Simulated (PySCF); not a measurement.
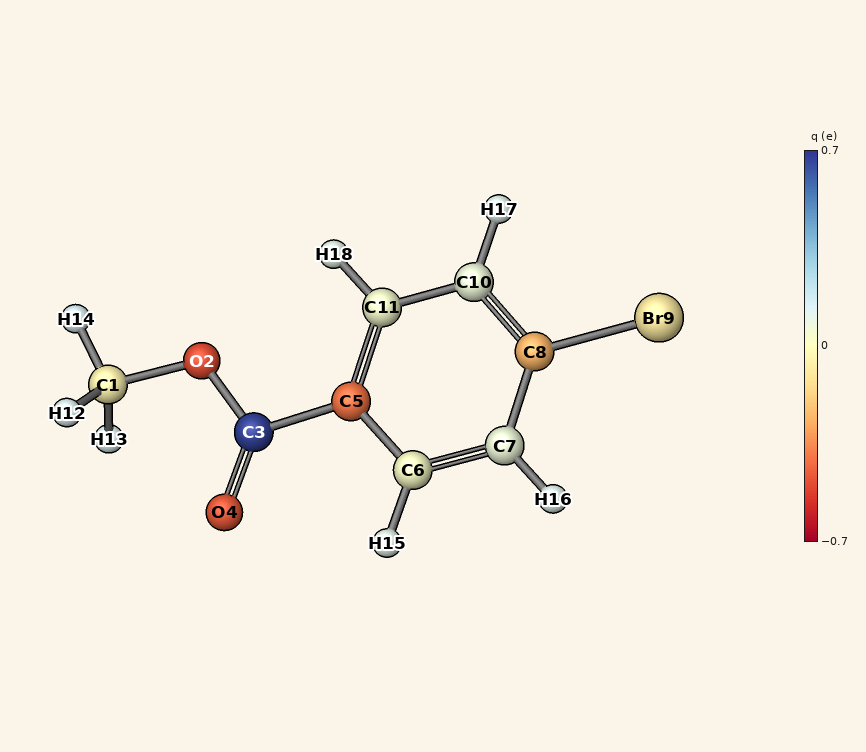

Atoms are coloured by their Mulliken charges. Computed geometry: PBE0-D3(BJ)/def2-SVP optimisation. No frequency run is at hand to confirm it as a minimum. Level of theory: PBE0/pcSseg-1 in acetonitrile (IEF-PCM) (PySCF 2.14.0).

List the Mulliken charges.

```tsv
atom	value (e)
C1	−0.04
O2	−0.49
C3	0.66
O4	−0.46
C5	−0.40
C6	0.02
C7	0.07
C8	−0.25
Br9	−0.08
C10	0.07
C11	0.03
H12	0.13
H13	0.13
H14	0.15
H15	0.10
H16	0.12
H17	0.12
H18	0.11
```

Mulliken values depend strongly on the basis set and can even reverse the polarity of a bond.

Timing: the PBE0/pcSseg-1 NMR shielding run behind this (18 atoms in its input) took 2.9 min of wall time on one thread (processor not recorded).
